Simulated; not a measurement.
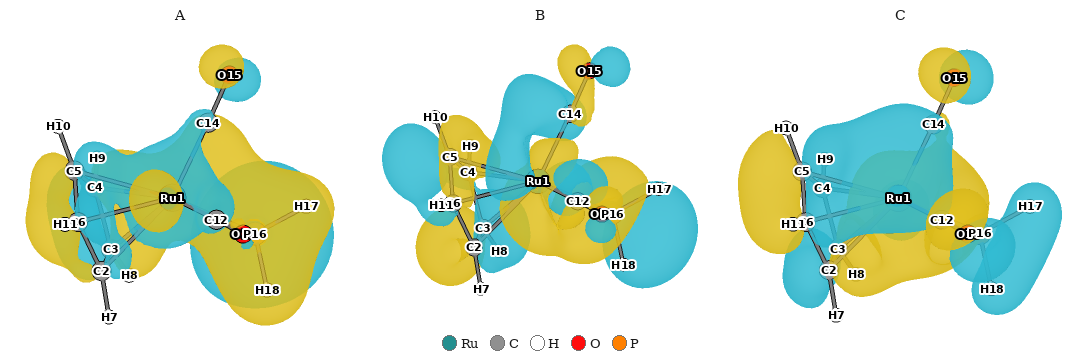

*C7H7O2PRu. Three frontier orbitals at ±0.06 Å⁻³ᐟ² (yellow and cyan are the two phases), in no order.*

Geometry: PBE-D4/def2-SVP; core potentials replace the inner electrons of Ru.

Level of theory: RKS PBE0-D4/def2-TZVP.

```xyz
18

Ru    0.0713    0.2228   -0.4428
C     0.7218   -0.8754    1.4458
C    -0.7114   -0.9001    1.4077
C    -1.1886    0.4463    1.4605
C    -0.0381    1.3179    1.5501
C     1.1367    0.5047    1.5491
H     1.3824   -1.7502    1.4357
H    -1.3365   -1.7974    1.3198
H    -2.2392    0.7590    1.4545
H    -0.0644    2.4117    1.6248
H     2.1705    0.8632    1.6205
C     1.5069   -0.0376   -1.5847
O     2.4267   -0.2016   -2.2812
C    -0.6155    1.5328   -1.5687
O    -1.0464    2.3732   -2.2512
P    -1.1497   -1.4323   -1.7569
H    -0.8999   -0.9863   -3.1083
H    -0.1266   -2.4506   -1.8747
```

Question: Which picture is the HOMO−1, the HOMO and the LUMO?

Answer: C is the HOMO−1 (−7.05 eV). By Hirshfeld shares it lies mainly on Ru1 (about 40 %), P16 (about 10 %), C12 (about 10 %), O13 (about 5 %), C5 (about 5 %) and C6 (about 5 %). A is the HOMO (−6.34 eV). It lies mainly on P16 (about 55 %) and Ru1 (about 20 %). B is the LUMO (−1.04 eV). By Hirshfeld shares it lies mainly on Ru1 (about 35 %), P16 (about 20 %), C3 (about 10 %), C14 (about 10 %) and C5 (about 5 %).

Question: What is the HOMO–LUMO gap?

Answer: 5.30 eV between the orbital energies.

Run time: the PBE0-D4/def2-TZVP single point behind this (18 atoms in its input) took 23 s on 4 threads of AMD EPYC 7R43. Command: `dft run in.yaml --threads 4 --pin off --events-out ev --progress --plain --max-ram 6963MiB`. The host was shared with other jobs. The program was a development build.
